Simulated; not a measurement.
```sh
dft run in.yaml --threads 2 --pin off --events-out ev --progress --plain --max-ram 4352MiB
```

```yaml
crystal:
  periodic: [false, false, false]
  atoms:
    - {symbol: B, position_ang: [0.306377, -1.955649, 1.792959]}
    - {symbol: C, position_ang: [0.960525, -0.973566, 0.860939]}
    - {symbol: C, position_ang: [0.648536, -0.039588, 0.011157]}
    - {symbol: C, position_ang: [-0.646693, 0.520917, -0.455452]}
    - {symbol: H, position_ang: [1.559914, 0.406029, -0.435839]}
    - {symbol: H, position_ang: [-0.641157, 1.597235, -0.252296]}
    - {symbol: H, position_ang: [-0.691736, 0.405261, -1.543734]}
    - {symbol: H, position_ang: [-1.495765, 0.039361, 0.022266]}
basis:
  gaussian: {orbitals: def2-TZVPP}
total_charge: 1
correlation: {method: ccsd_t}
```

What structure does this define?

The species is C₃H₄B⁺. This geometry has Cs symmetry. Coordination: 1 C bent; 1 C trigonal planar; 1 C tetrahedral.

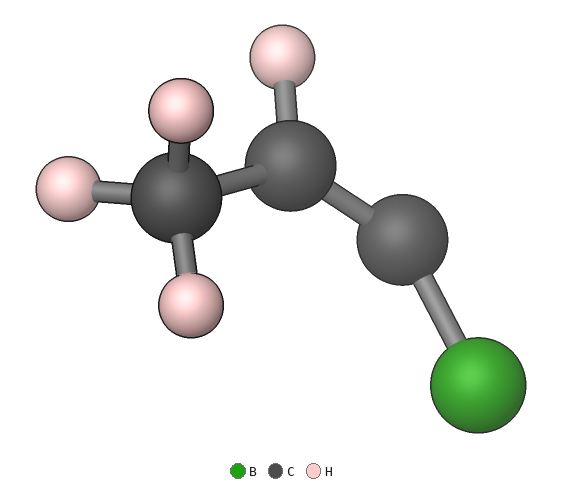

Cost: the CCSD(T)/def2-TZVPP run behind this (8 atoms in its input) took 39 s (wall time) on 2 threads of Arm Neoverse V1. The host was shared with other jobs. The program was a development build.
